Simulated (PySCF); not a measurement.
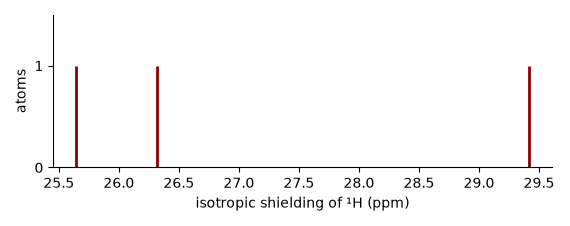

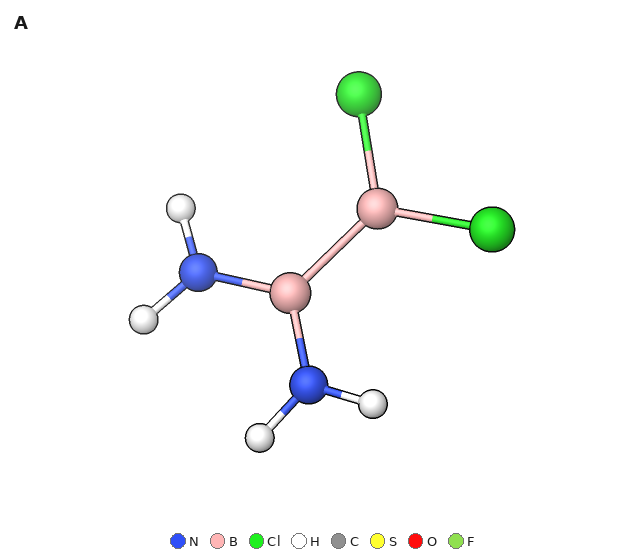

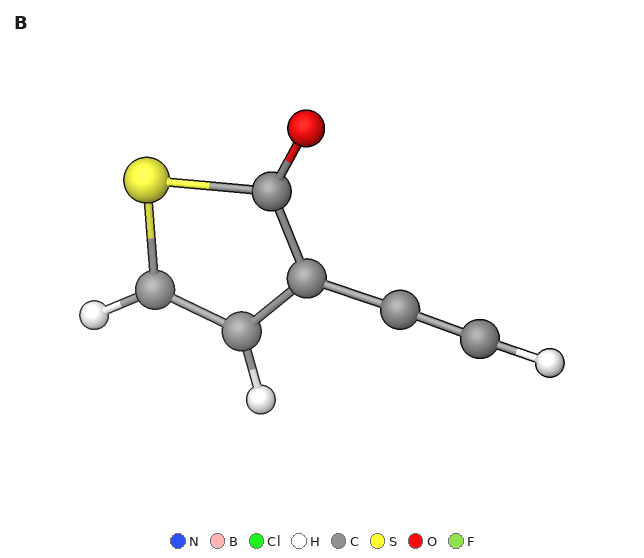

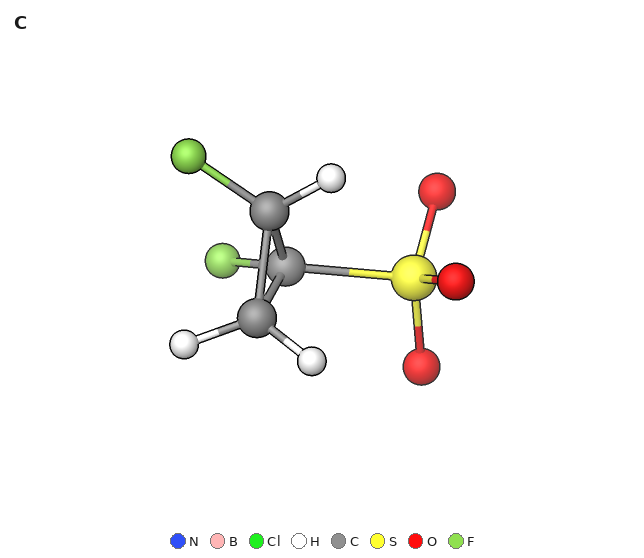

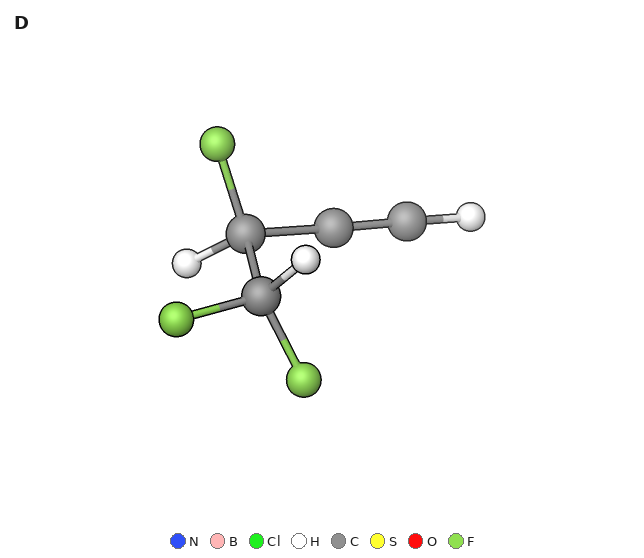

The sticks are computed shieldings of one of the molecules, for one fixed geometry (GFN2-xTB) with near-equal lines merged to their mean. Low shielding means a high chemical shift. Method: GIAO PBE0/pcSseg-1 NMR shielding, non-relativistic, gas phase (PySCF 2.14.0).

Question: Which molecule gives this pattern?

Answer: D, `C#C[C@H](F)C(F)F`. Its 3 H atoms give lines at 25.64, 26.32, 29.42 ppm.

The geometry is semi-empirical. Around B such bond lengths and angles can be off by a tenth of an ångström or more and by several degrees, and values that hang on the shape move with them.

Run times: 4 timed runs behind this (PBE0/pcSseg-1 NMR shielding; inputs of 10 to 12 atoms) needed 13 to 28 s of wall time each, on one thread of Arm Neoverse N1 or Arm Neoverse V1. The hosts were shared, so the times are rough.
